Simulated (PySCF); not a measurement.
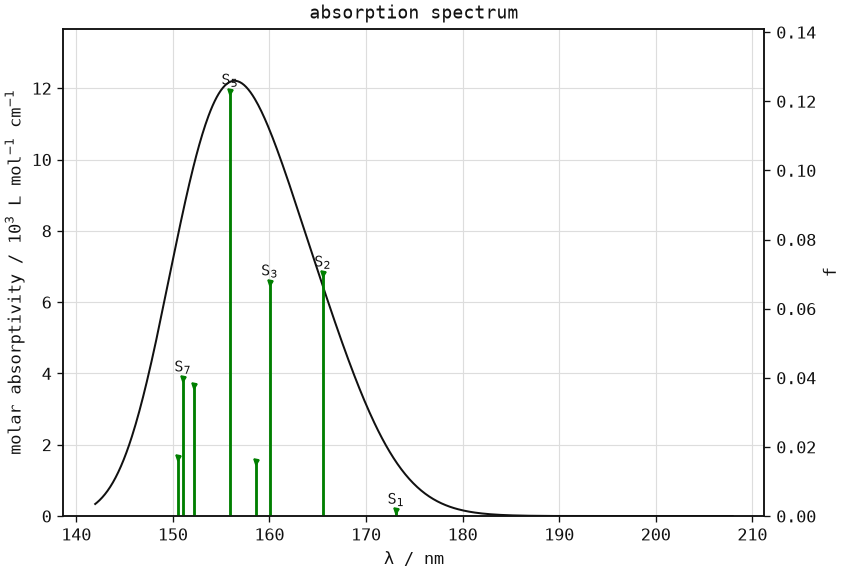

Computed absorption of C₄H₉FGe, SMILES F[C@H]1C[CH2][GeH2][CH2]1, singlet. Vertical TDDFT excitations, B3LYP/def2-SVPD, PySCF 2.14.0, at a GFN2-xTB geometry (no frequency check), gas phase. Only the first 8 singlet excitations are included; each is broadened by a Gaussian of 1/e half-width 0.33 eV. Sticks give oscillator strengths (right axis).

> Where is the lowest singlet, and is it bright?

S1 lies at 7.16 eV (173 nm) with f = 0.001, mainly HOMO → LUMO (99 %); it is dark or nearly so.

> Does any vertical transition fall in the visible?

No singlet lies below 3.1 eV (beyond 400 nm), so at this level no vertical transition falls in the visible.

> List the transitions behind the spectrum.

```
state  E (eV)  λ (nm)      f          main character
   S1    7.16     173  0.001      HOMO → LUMO (99 %)
   S2    7.49     166  0.070    HOMO → LUMO+1 (93 %)
   S3    7.75     160  0.067    HOMO−1 → LUMO (92 %)
   S4    7.82     159  0.016    HOMO → LUMO+2 (52 %)
   S5    7.95     156  0.123  HOMO−1 → LUMO+1 (48 %)
   S6    8.15     152  0.038  HOMO−2 → LUMO+1 (41 %)
   S7    8.21     151  0.040    HOMO−2 → LUMO (89 %)
   S8    8.23     151  0.017    HOMO → LUMO+3 (48 %)
```

Known limits of this run: states above the negative HOMO energy depend on the basis; the tight-binding geometry is rougher than a DFT one and adds to the error; one conformer of a flexible molecule; core orbitals are frozen in the response.

Run time: the TDDFT B3LYP/def2-SVPD run behind this (15 atoms in its input) took 77 s of wall time on one thread of Arm Neoverse N1, with a peak memory of 0.82 GiB. The host was shared with other jobs.
